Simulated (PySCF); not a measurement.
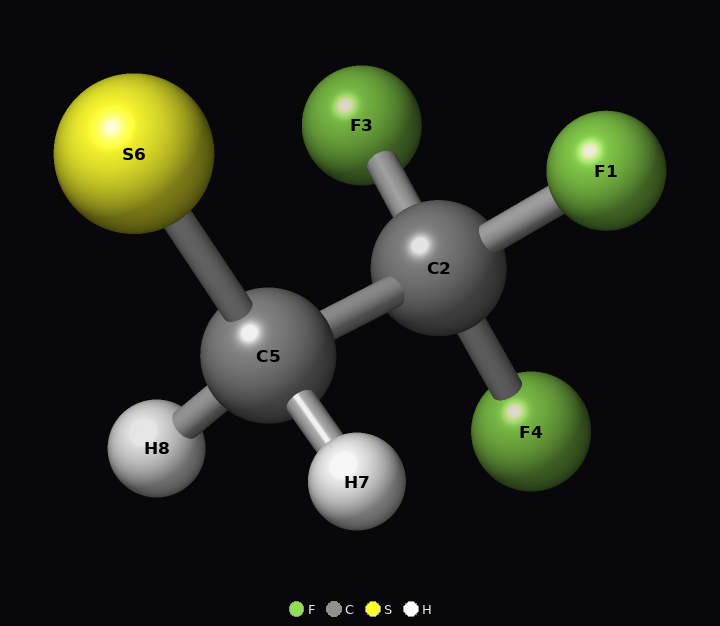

Charge −1, singlet. The geometry was computed by an optimisation with PBE0-D3(BJ)/def2-SVP. No frequency run is at hand to confirm it as a minimum. Method: B3LYP/pcJ-1 indirect spin-spin coupling, non-relativistic, gas phase (PySCF 2.14.0). Isotopes: 13C, 19F, 1H, 33S.

Give the spin–spin coupling constants of these pairs, with the number of bonds between them: F1/F4, F3/C5, F1/S6, F3/S6.

```tsv
pair	bonds apart	J (Hz)
F1, F4	2	56.2
F3, C5	2	35.0
F1, S6	3	−0.9
F3, S6	3	−0.9
```

Density functionals are unreliable for couplings to fluorine, so those rows may be far off.

Cost: the B3LYP/pcJ-1 indirect spin-spin coupling run behind this (8 atoms in its input) took 34 s of wall time on one thread (processor not recorded).
